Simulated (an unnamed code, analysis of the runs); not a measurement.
# From contact to tunnelling in a linear C chain, part 2 of 4

Wanted: the passage from contact to tunnelling in a linear C chain.

unnamed code; DFT PBEsol, plane waves, PAW; relaxation of a chain's period (the session's first sound run).

So far. Step 2 (The relaxed wire): The cell's length comes to 1.281 Å with no moment.

### 3. The perfect wire

This step: DFT PBEsol, plane waves, PAW; channels and complex bands of a perfect chain (unnamed code).

At the relaxed period the Bloch states of the perfect chain are found at each energy: those that move forward count the open channels, and those that decay describe how a disturbance dies away inside the wire itself. An energy step of 0.035 eV is under the 0.039 eV that the program asks for its thermal average at 300 K.

File input.yaml:

```yaml
crystal:
  lattice:
    - [7.5, 0.0, 0.0]
    - [0.0, 7.5, 0.0]
    - [0.0, 0.0, 1.2811296265]
  atoms:
    - { symbol: C, position: [0.5, 0.5, 0.0] }
kpoints:
  mp_grid: { grid: [1, 1, 63] }
scf:
  occupations: { method: fermi_dirac, width: 0.05 }
hamiltonian:
  xc: pbesol
output:
  transmission:
    e_range: [-2, 2]
    de: 0.035
    kmesh: [1, 1]
    reduced_basis: true
    leads: [[0, 0]]
```

Started as:

```console
$ dft run input.yaml --threads 4 --pin off --max-ram 8192MiB --backend cpu --events-out ev --progress --plain --runs-dir out
```

Numbers of over 12 decimals in the logs are rounded to 6 here.

Log:

```text
[...]
Crystal: 1 atoms, lattice volume = 72.064 Å³
Basis set: ecut = 420 eV, 1389 PW (Γ)
Bands: 6, of which v1, the nominal top of the filled ones, is band 2 counted from 1 (1 counted from 0)
Symmetry: 16 space group operations
[...]
k-points: 32 of 63
[...]
SCF iter   1: F=—  HF=-245.585114 eV  |F-HF|=—  |Δ(HF+E_count)|=         —  Δρ=3.01e-3  dr2=2.47e-3  ethr=1.77e-3  ⟨swp⟩=5.6  Hψ=1647  notcnv=0
[...]
SCF iter   6: F=-245.587383 eV  HF=-245.587383 eV  |F-HF|=1.17e-11  |Δ(HF+E_count)|=   1.85e-9  Δρ=1.64e-7  dr2=1.85e-11  ethr=4.57e-12  ⟨swp⟩=2.8  Hψ=776  notcnv=0
SCF 1 converged in 6 iterations: F = -245.587383 eV  dr2 = 1.85e-11
[...]
transmission: 2 of 12 steps passed
transmission: 4 of 12 steps passed
[...]
transmission: 12 of 12 steps passed
SCF converged after 6 iterations
Free energy (F): -245.587383 eV
[...]
Internal energy: -245.583812 eV  (E = F + TS)
E sigma→0 (E₀):  -245.585598 eV
Entropy (-TS):   -0.003571 eV (-3.571 meV/atom)
Fermi energy:    -3.723889 eV
[...]
--- Band table (eV; the first three rows and the last of 32) ---
[...]
--- Transmission ---
  basis      : 497 plane waves across, 2 finite elements along
  points     : 1, standing for a mesh of 1 x 1
  filling    : by the input's occupations and mesh, since the crystals that have channels conduct as metals do. If one of these is a semiconductor, that mesh has misplaced its level
  energies   : 115 from -2.000000 to 1.990000 eV about the Fermi level, 0.035000 eV apart; the leads are filled to 0.000000 eV, and channels, transmission and decay are at -0.005000 eV
  crystal 0  : C1, at the sites [0, 0], period 1.2811 Å: whole cells are its period
    offset         : up to 0.0000 Å between an atom of the period and one for which it stands
    filled         : 112.8 meV over the level at which it is neutral
    channels       : 2.000000e0 a spin
    conductance    : 2.7549e14 S/m² at 300 K; may be off by some 0.0 % by where its bands' edges are placed, 0.0 % from the distance to neutral
```

Elapsed: 2.8 s, on 4 threads of AMD EPYC 9R14 (Zen 4), shared host; peak memory 0.48 GiB; 8.7 s of CPU time.

This step gave:

```
energy at zero smearing                                  : -245.5856 eV
channels at the energy nearest the Fermi level, one spin : 2
conductance of the lead as this run defines it           : 2.000 G₀
band gap                                                 : 0 eV
```

The open channels of the lead, one spin stays at 2 for energy from -2 to 1.99 eV.

The slowest values at each energy, most degenerate partners merged, listed up to 1.5 1/Å. Table of Im kz of the slowest decaying states by energy, zero at the Fermi level:

```
energy (eV)  decay 1 (Å⁻¹)  decay 2 (Å⁻¹)  decay 3 (Å⁻¹)  decay 4 (Å⁻¹)
     -2.000          0.877           1.28           1.48              -
     -1.510          0.881           1.23           1.43           1.48
     -0.985          0.882           1.17           1.38           1.43
     -0.495          0.880           1.11           1.34           1.39
     -0.005          0.876           1.05           1.29           1.34
      0.485          0.869          0.987           1.24           1.29
      1.010          0.859          0.912           1.18           1.24
      1.500          0.836          0.848           1.12           1.18
```

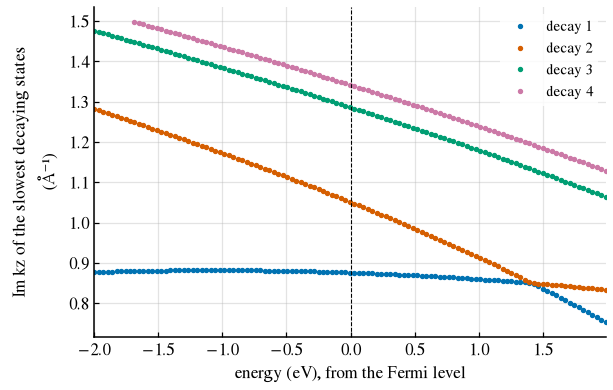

Im kz of the slowest decaying states, plotted against energy.

By hand: the program gives 2.7549 × 10^14 S/m² over the cell's cross-section of 56.25 Å² = 5.625 × 10^-19 m², so one cell conducts 1.550 × 10^-4 S. Divided by G0 = 2e²/h = 7.748 × 10^-5 S this is 2.00 G0, a resistance of 6.45 kΩ.

At the computed energy nearest the Fermi level there are 2 channels a spin, and the thermal average gives 2.00 G₀.

### 4. The open system, stretch of the bond -0.2 Å, k-mesh 1×1×6

This step: DFT PBEsol, plane waves, PAW; transmission of a junction in a chain (unnamed code).

System of this step: linear C chain. The cell holds 16 atoms: 16 C. Cell: a = 7.500 Å, b = 7.500 Å, c = 20.298 Å, α = 90.0°, β = 90.0°, γ = 90.0°. Vacuum lies along a and b. The structure's axis is c.

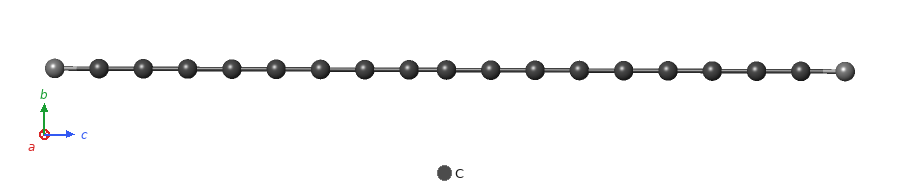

The cell of this step (carbon dark grey). Some periodic images of atoms are drawn too.

The cell is now read as a scatterer between two semi-infinite leads, named by two sites one period apart. The scattering states in its self-consistent potential are matched to the leads' states at each energy. One point across is taken, as for a wire in vacuum.

File input.yaml:

```yaml
crystal:
  lattice:
    - [7.5, 0.0, 0.0]
    - [0.0, 7.5, 0.0]
    - [0.0, 0.0, 20.2980740246]
  atoms:
    - { symbol: C, position: [0.5, 0.5, 0.0] }
    - { symbol: C, position: [0.5, 0.5, 0.063115822] }
    - { symbol: C, position: [0.5, 0.5, 0.126231644] }
    - { symbol: C, position: [0.5, 0.5, 0.189347466] }
    - { symbol: C, position: [0.5, 0.5, 0.252463288] }
    - { symbol: C, position: [0.5, 0.5, 0.31557911] }
    - { symbol: C, position: [0.5, 0.5, 0.378694932] }
    - { symbol: C, position: [0.5, 0.5, 0.441810754] }
    - { symbol: C, position: [0.5, 0.5, 0.495073424] }
    - { symbol: C, position: [0.5, 0.5, 0.558189246] }
    - { symbol: C, position: [0.5, 0.5, 0.621305068] }
    - { symbol: C, position: [0.5, 0.5, 0.68442089] }
    - { symbol: C, position: [0.5, 0.5, 0.747536712] }
    - { symbol: C, position: [0.5, 0.5, 0.810652534] }
    - { symbol: C, position: [0.5, 0.5, 0.873768356] }
    - { symbol: C, position: [0.5, 0.5, 0.936884178] }
kpoints:
  mp_grid: { grid: [1, 1, 6] }
scf:
  occupations: { method: fermi_dirac, width: 0.05 }
hamiltonian:
  xc: pbesol
output:
  transmission:
    e_range: [-2, 2]
    de: 0.035
    kmesh: [1, 1]
    reduced_basis: true
    leads: [[15, 0]]
  dos: { projected: true, e_range: [-4, 3] }
  write_potential: true
  write_density: true
  volumetric_format: npy
```

Log:

```text
[...]
Crystal: 16 atoms, lattice volume = 1141.767 Å³
Basis set: ecut = 420 eV, 22347 PW (Γ)
Bands: 48, of which v1, the nominal top of the filled ones, is band 32 counted from 1 (31 counted from 0)
Symmetry: 16 space group operations
[...]
k-points: 4 of 6
[...]
SCF iter   1: F=—  HF=-3927.436145 eV  |F-HF|=—  |Δ(HF+E_count)|=         —  Δρ=3.85e-3  dr2=1.68e-1  ethr=1.77e-3  ⟨swp⟩=9.0  Hψ=976  notcnv=0  defer=26
[...]
SCF iter   6: F=-3927.463529 eV  HF=-3927.463528 eV  |F-HF|=1.11e-7  |Δ(HF+E_count)|=   2.81e-6  Δρ=2.17e-6  dr2=5.49e-8  ethr=1.56e-10  ⟨swp⟩=30.0  Hψ=1467  notcnv=0
SCF 1 converged in 6 iterations: F = -3927.463529 eV  dr2 = 5.49e-8
[...]
transmission: 26 of 156 steps passed
transmission: 52 of 156 steps passed
[...]
transmission: 156 of 156 steps passed
WARN: The output density's exchange-correlation potential varies sharply where the density is thin. Do not read a vacuum level from v_tot or v_xc, or from such a field of the output density. On a cell that repeats whose density bears no net charge and no dipole along the vacuum's axis use v_es (v_loc + v_h of the components); under efield.dipole_correction with no amplitude use v_es + v_field, which holds any externa [...]
SCF converged after 6 iterations
Free energy (F): -3927.463529 eV
[...]
Internal energy: -3927.441017 eV  (E = F + TS)
E sigma→0 (E₀):  -3927.452273 eV
Entropy (-TS):   -0.022512 eV (-1.407 meV/atom)
Fermi energy:    -3.778755 eV
[...]
--- Band table (eV) ---
  k-point 0: bands = [... 28 lower, -6.0203, -6.0203, -3.8861, -3.8861, -3.6715, -3.6715, -0.9862, -0.9862, ... 12 higher]
  k-point 1: bands = [... 28 lower, -5.7750, -5.7750, -4.2208, -4.2208, -3.3204, -3.3204, -1.3704, -1.3704, ... 12 higher]
  k-point 2: bands = [... 28 lower, -5.4301, -5.4301, -4.6214, -4.6214, -2.8714, -2.8714, -1.8596, -1.8596, ... 12 higher]
  k-point 3: bands = [... 28 lower, -5.1530, -5.1530, -4.9165, -4.9165, -2.5152, -2.5152, -2.2298, -2.2298, ... 12 higher]
--- Transmission ---
  basis      : 497 plane waves across, 26 finite elements along
  points     : 1, standing for a mesh of 1 x 1
[...]
crystal 0  : C1, at the sites [15, 0], period 1.2811 Å, over 20.50 Å; its Hamiltonian steps by up to 1.8 meV
[...]
filled         : 24.7 meV under the level at which it is neutral
    channels       : 2.000000e0 a spin
[...]
junction   : crystal 0 to crystal 0, -0.11 to 18.91 Å
    transmission   : 1.873879e0 a spin
    error estimate : 1.170130e-4 a spin from the reduction of the transverse basis, at the most 1.181398e-4 at -0.285000 eV
    conductance    : 2.5810e14 S/m² at 300 K (2.5810e14 on every other energy)
    error estimate : 0.0 % from the energy spacing and 0.0 % from band edges of the leads and from resonances (wavevectors taken as independent; lower de), 0.0 % from the reduction of the transverse basis, 0.0 % from the steps of its leads' Hamiltonians or their offsets (lay more layers), 0.0 % from the distance to neutral
    resistance     : 2.4457e-4 Ω µm² beyond half of each lead's own
```

The job ended after 9.8 s (4 threads; peak memory 1.7 GiB; 34 s of CPU time).

Numbers from this step:

```yaml
energy_at_zero_smearing: -3927.4523 eV
transmission_at_the_energy_nearest_the_fermi_level_one_spin: 1.874
step_of_the_lead_s_hamiltonian: 1.8 meV
conductance_of_the_junction: 1.874 G₀
```

The transmission, one spin by energy, zero at the Fermi level:

```
energy (eV)  transmission, one spin
     -2.000                    1.76
     -1.790                    1.77
     -1.615                    1.78
     -1.405                    1.80
     -1.195                    1.81
     -0.985                    1.83
     -0.810                    1.85
     -0.600                    1.86
     -0.390                    1.87
     -0.215                    1.87
     -0.075                    1.87
     -0.005                    1.87
      0.205                    1.87
      0.415                    1.86
      0.590                    1.86
      0.800                    1.85
      1.010                    1.84
      1.185                    1.83
      1.395                    1.82
      1.605                    1.82
      1.815                    1.81
```

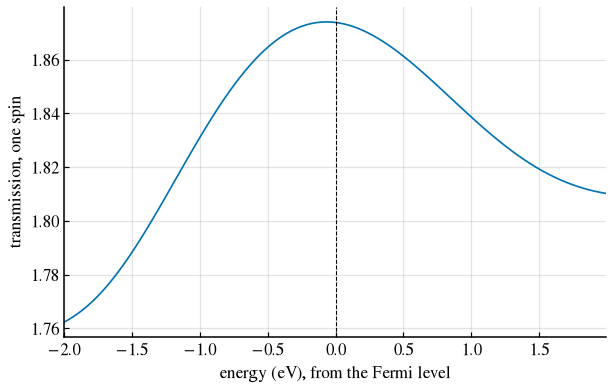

Transmission, one spin against energy.

The open channels of the lead, one spin stays at 2 for energy from -2 to 1.99 eV.

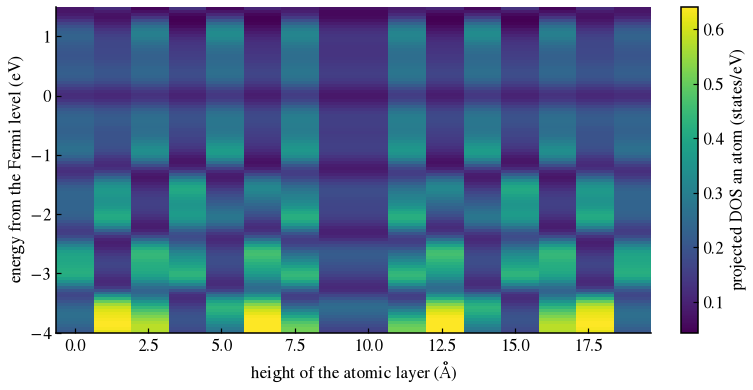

Projected DOS an atom over height of the atomic layer and energy from the Fermi level. Layers: C C C C C C C C C C C C C C C C (hydrogen named only where alone); broadened by a Gaussian of 0.15 eV, since few k-points sample the long cell.

By hand: the program gives 2.5810 × 10^14 S/m² over the cell's cross-section of 56.25 Å² = 5.625 × 10^-19 m², so one cell conducts 1.452 × 10^-4 S. Divided by G0 = 2e²/h = 7.748 × 10^-5 S this is 1.87 G0, a resistance of 6.89 kΩ.

The conductance is 1.87 G₀, with 2 channels a spin open in the lead. The lead's Hamiltonian steps by 1.8 meV, which the program lets pass, though it counts in the error estimate.

### 5. Transmission, stretch of the bond 0.3 Å, k-mesh 1×1×6

The bond is now opened by 0.3 Å, the other bonds kept.

The cell differs from the one that the last finished run ended in (c 20.298 → 20.798 Å).

input.yaml, the sections that differ from step 4:

```yaml
crystal:
  lattice:
    - [7.5, 0.0, 0.0]
    - [0.0, 7.5, 0.0]
    - [0.0, 0.0, 20.7980740246]
  atoms:
    - { symbol: C, position: [0.5, 0.5, 0.0] }
    - { symbol: C, position: [0.5, 0.5, 0.061598474] }
    - { symbol: C, position: [0.5, 0.5, 0.123196948] }
    - { symbol: C, position: [0.5, 0.5, 0.184795423] }
    - { symbol: C, position: [0.5, 0.5, 0.246393897] }
    - { symbol: C, position: [0.5, 0.5, 0.307992371] }
    - { symbol: C, position: [0.5, 0.5, 0.369590845] }
    - { symbol: C, position: [0.5, 0.5, 0.43118932] }
    - { symbol: C, position: [0.5, 0.5, 0.507212206] }
    - { symbol: C, position: [0.5, 0.5, 0.56881068] }
    - { symbol: C, position: [0.5, 0.5, 0.630409155] }
    - { symbol: C, position: [0.5, 0.5, 0.692007629] }
    - { symbol: C, position: [0.5, 0.5, 0.753606103] }
    - { symbol: C, position: [0.5, 0.5, 0.815204577] }
    - { symbol: C, position: [0.5, 0.5, 0.876803052] }
    - { symbol: C, position: [0.5, 0.5, 0.938401526] }
# kpoints, scf, hamiltonian, output: as in step 4
```

Log:

```text
[...]
Crystal: 16 atoms, lattice volume = 1169.892 Å³
Basis set: ecut = 420 eV, 22853 PW (Γ)
Bands: 48, of which v1, the nominal top of the filled ones, is band 32 counted from 1 (31 counted from 0)
Symmetry: 16 space group operations
[...]
k-points: 4 of 6
[...]
SCF iter   1: F=—  HF=-3927.754858 eV  |F-HF|=—  |Δ(HF+E_count)|=         —  Δρ=3.48e-3  dr2=1.08e-1  ethr=1.77e-3  ⟨swp⟩=13.2  Hψ=1284  notcnv=0  defer=16
[...]
SCF iter   7: F=-3927.768628 eV  HF=-3927.768628 eV  |F-HF|=5.48e-8  |Δ(HF+E_count)|=   3.94e-7  Δρ=1.17e-6  dr2=1.42e-8  ethr=1.56e-10  ⟨swp⟩=7.5  Hψ=552  notcnv=0
SCF 1 converged in 7 iterations: F = -3927.768628 eV  dr2 = 1.42e-8
[...]
transmission: 27 of 162 steps passed
transmission: 54 of 162 steps passed
[...]
transmission: 162 of 162 steps passed
[...]
SCF converged after 7 iterations
Free energy (F): -3927.768628 eV
[...]
Internal energy: -3927.756953 eV  (E = F + TS)
E sigma→0 (E₀):  -3927.762790 eV
Entropy (-TS):   -0.011675 eV (-0.730 meV/atom)
Fermi energy:    -3.892624 eV
[...]
--- Band table (eV) ---
  k-point 0: bands = [... 28 lower, -5.9597, -5.9597, -4.0500, -4.0500, -3.7354, -3.7354, -1.3160, -1.3160, ... 12 higher]
  k-point 1: bands = [... 28 lower, -5.7701, -5.7701, -4.3194, -4.3194, -3.4507, -3.4507, -1.6287, -1.6287, ... 12 higher]
  k-point 2: bands = [... 28 lower, -5.4693, -5.4693, -4.6753, -4.6753, -3.0494, -3.0494, -2.0651, -2.0651, ... 12 higher]
  k-point 3: bands = [... 28 lower, -5.2533, -5.2533, -4.9090, -4.9090, -2.7620, -2.7620, -2.3653, -2.3653, ... 12 higher]
--- Transmission ---
  basis      : 497 plane waves across, 27 finite elements along
  points     : 1, standing for a mesh of 1 x 1
[...]
filled         : 32.8 meV over the level at which it is neutral
    channels       : 2.000000e0 a spin
[...]
junction   : crystal 0 to crystal 0, -0.11 to 19.41 Å
    transmission   : 1.704203e0 a spin
[...]
conductance    : 2.3472e14 S/m² at 300 K (2.3472e14 on every other energy)
[...]
resistance     : 6.3051e-4 Ω µm² beyond half of each lead's own
```

It took 9.7 s on 4 threads; peak memory 1.7 GiB; 34 s of CPU time.

Numbers from this step:

* energy at zero smearing: -3927.7628 eV
* transmission at the energy nearest the Fermi level, one spin: 1.704
* step of the lead's Hamiltonian: 2.5 meV
* conductance of the junction: 1.704 G₀

Table of transmission, one spin by energy, zero at the Fermi level:

```
energy (eV)  transmission, one spin
    -2.0000                    1.47
    -1.7550                    1.49
    -1.5100                    1.52
    -1.2650                    1.56
    -0.9850                    1.61
    -0.7400                    1.65
    -0.4950                    1.68
    -0.2500                    1.70
    -0.0050                    1.70
     0.2400                    1.70
     0.4850                    1.69
     0.7650                    1.67
     1.0100                    1.65
     1.2550                    1.63
     1.5000                    1.62
     1.7450                    1.62
```

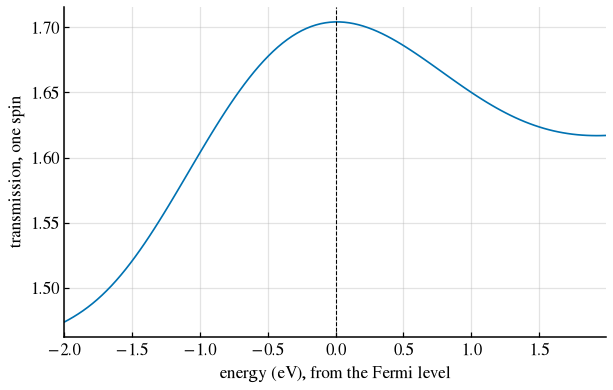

Transmission, one spin, plotted against energy.

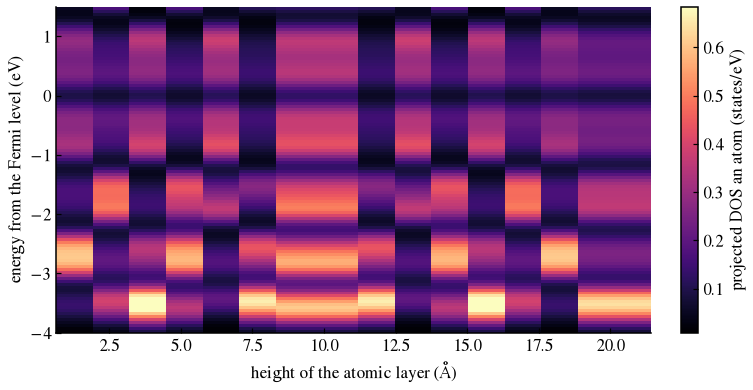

Projected DOS an atom over height of the atomic layer and energy from the Fermi level. Layers: C C C C C C C C C C C C C C C C (hydrogen named only where alone); broadened by a Gaussian of 0.15 eV, since few k-points sample the long cell.

The conductance is 1.70 G₀, with 2 channels a spin open in the lead. The conductance is 0.91 times that of the last run that gave one. The lead's Hamiltonian steps by 2.5 meV, which the program lets pass, though it counts in the error estimate.

### 6. Landauer integrals

This step: Landauer integrals over the computed T(E), interpolated linearly between its energies (analysis of the runs above).

Conductance and thermopower are moments of T(E) over the thermal window; sliding the window along E stands for a gate that leaves T(E) rigid.

Numbers from this step:

- conductance at 300 K, interpolated from T(E): 1.704 G₀
- thermopower at 300 K: -0.01001 μV/K
- Lorenz number over L0: 0.9990

T(E) held rigid; rough near sharp steps of T(E). The conductance at 300 K by shift of the leads' level:

```
shift of the leads' level (eV)  conductance at 300 K (G₀)
                         -1.50                       1.52
                         -1.25                       1.56
                         -1.00                       1.60
                         -0.75                       1.64
                         -0.50                       1.68
                         -0.25                       1.70
                          0.00                       1.70
                          0.25                       1.70
                          0.50                       1.69
                          0.75                       1.67
                          1.00                       1.65
                          1.25                       1.63
                          1.50                       1.62
```

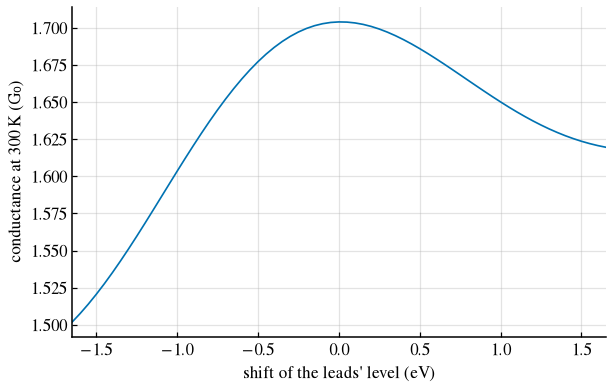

Conductance at 300 K against shift of the leads' level.

T(E) held rigid; rough near sharp steps of T(E). The thermopower at 300 K by shift of the leads' level:

```
shift of the leads' level (eV)  thermopower at 300 K (μV/K)
                          -1.6                       -0.586
                          -1.4                       -0.733
                          -1.2                       -0.811
                          -1.0                       -0.799
                          -0.8                       -0.706
                          -0.6                       -0.554
                          -0.4                       -0.371
                          -0.2                       -0.183
                           0.0                      -0.0100
                           0.2                        0.135
                           0.4                        0.242
                           0.6                        0.306
                           0.8                        0.327
                           1.0                        0.308
                           1.2                        0.257
                           1.4                        0.188
                           1.6                        0.111
```

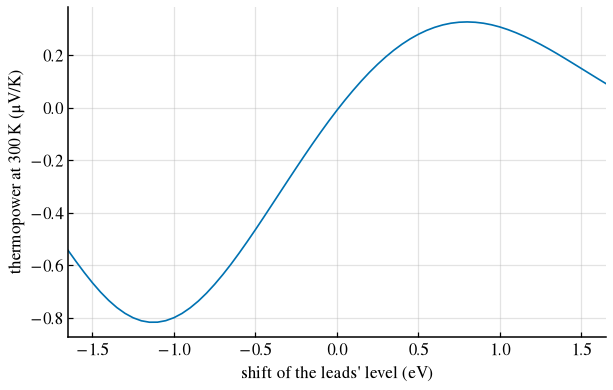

Thermopower at 300 K against shift of the leads' level.

The two levels move by half the bias each and T(E) is held rigid. The current from the zero-bias T(E) by bias:

```
bias (V)  current from the zero-bias T(E) (μA)
   0.000                                     0
   0.100                                  13.2
   0.200                                  26.4
   0.300                                  39.6
   0.400                                  52.8
   0.500                                  65.9
   0.600                                  79.1
   0.700                                  92.2
   0.800                                   105
   0.900                                   118
   1.000                                   131
   1.100                                   144
   1.200                                   157
   1.300                                   170
   1.400                                   183
   1.500                                   196
   1.600                                   209
   1.700                                   222
   1.800                                   234
   1.900                                   247
   2.000                                   260
```

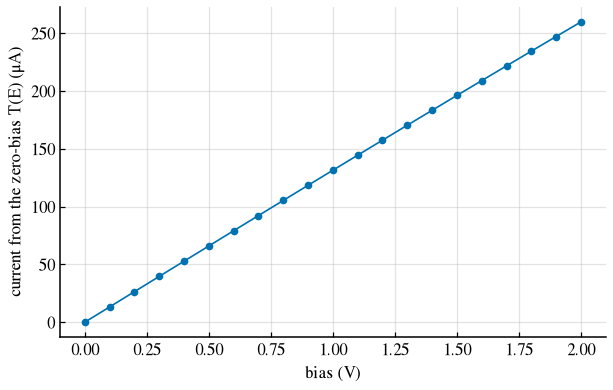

Current from the zero-bias T(E) against bias.

By hand, Mott's formula: S = −(π²k²T/3e) d ln T/dE, and π²k²T/3e = 7.33 μV/K × eV at 300 K. The computed T is 1.70 at -0.075 eV and 1.70 at +0.065 eV, so d ln T/dE ≈ 0.00184 per eV and S ≈ -0.0135 μV/K, against -0.0100 from the integrals.

The thermopower is -0.0100 μV/K. The Lorenz ratio is 1.00, where the Wiedemann-Franz law gives 1. Moving the level by up to 0.1 eV either way gives -0.094 to 0.066 μV/K.

(Continued in part 3 of 4.)

[Logs are printed without paths, hosts, clocks, repeated set-up lines and the standing remarks that a program may print on its own settings, such as how far it seeks lower states.]

[Hosts, paths, dates, database ids (printed as entryN), source tags and the programs' standing remarks are cut or masked in the printed files.]
